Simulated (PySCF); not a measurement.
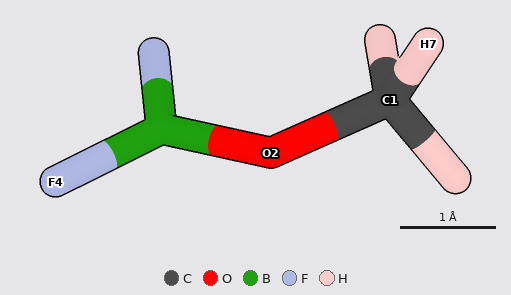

Figure 1. The input geometry (stick view, seen at a tilt; atoms are numbered from 1 in the order of the input). Bond lengths as drawn: B–F 1.32 to 1.33 Å, B–O 1.34 Å, C–H 1.09 Å and C–O 1.43 Å.

## Run report: CH3BF2O, frequency calculation

- system: CH3BF2O, SMILES COB(F)F
- method: B3LYP/pcSseg-1 displacements along normal modes, gas phase (PySCF 2.14.0)

The input sets isotopic masses.

Input
```
{"job": {"xc": "B3LYP", "basis": "pcSseg-1", "grid": 2, "temperatures": [400, 500], "kind": "vib", "mass_numbers": [12, 16, 11, 19, 19, 1, 1, 1]}, "charge": 0, "multiplicity": 1}
C     -1.067343    -0.076445     0.226166
O      0.229150    -0.674464     0.139885
B      1.316527    -0.014893    -0.269580
F      2.478201    -0.646137    -0.321545
F      1.288366     1.266399    -0.633321
H     -1.044750     0.978985    -0.061475
H     -1.743897    -0.624875    -0.435304
H     -1.420025    -0.170920     1.256913
```

The first line tells a small driver script what to run in PySCF; the rest is the geometry in Å.

Run as:
```bash
OMP_NUM_THREADS=1 python <driver script> task.json out
```

What the program printed
```
mode    cm-1    km/mol   phi_rrr   E(+)/cm-1  E(-)/cm-1
  1     32.94     0.02    -557.4     990.60    1038.87
  2    159.50     3.41       3.3      30.01      29.60
  3    232.53     5.47     -76.1      39.78      44.82
  4    442.82    16.65       1.2      79.78      79.74
  5    528.65     2.41      -4.4      94.99      95.37
  6    671.29    81.68      -0.0     121.00     120.97
  7    809.32    11.41    -103.9     141.98     149.49
  8   1089.82    47.97     246.8     205.46     187.72
  9   1188.88     0.20       5.4     214.90     214.47
 10   1197.30    17.18     -20.0     215.46     216.67
 11   1387.70   286.38    -136.8     245.18     255.03
 12   1433.33   414.45      58.2     260.30     256.15
 13   1492.06     7.50     -15.1     268.15     269.11
 14   1497.50     1.46      78.3     272.48     266.75
 15   1538.24   355.00    -159.2     271.42     282.80
 16   3036.99    34.97   -1058.3     510.32     586.34
 17   3120.65    16.94     446.1     580.66     548.76
 18   3123.25    14.07    -542.2     545.43     584.46
```

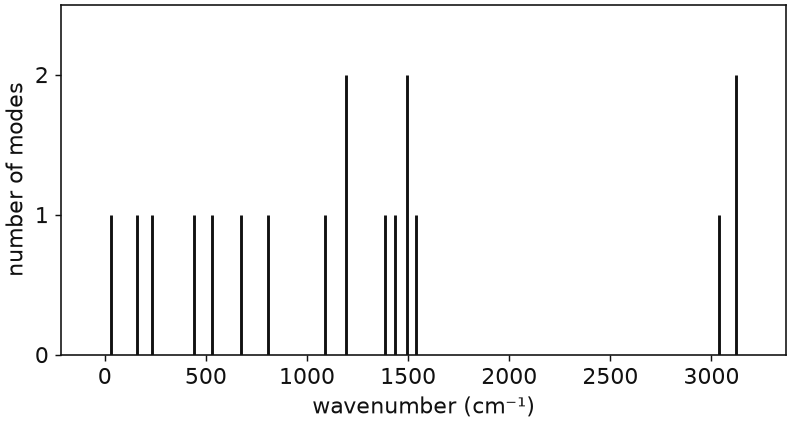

Figure 2. Harmonic vibrational wavenumbers from the force constants; neighbouring modes closer than 14 cm⁻¹ are counted in one stick. 18 modes from 33 to 3123 cm⁻¹, none imaginary.

Key numbers

| quantity | value |
| --- | --- |
| outcome | converged |
| wavenumbers, lowest and highest | 33 and 3123 cm⁻¹ |
| hardware | 1 CPU thread, shared host |
| wall time | 2.9 min |
| peak memory | 0.54 GiB |

Hardware used: one thread of Intel Xeon 6985P-C. The machine was shared with other jobs.
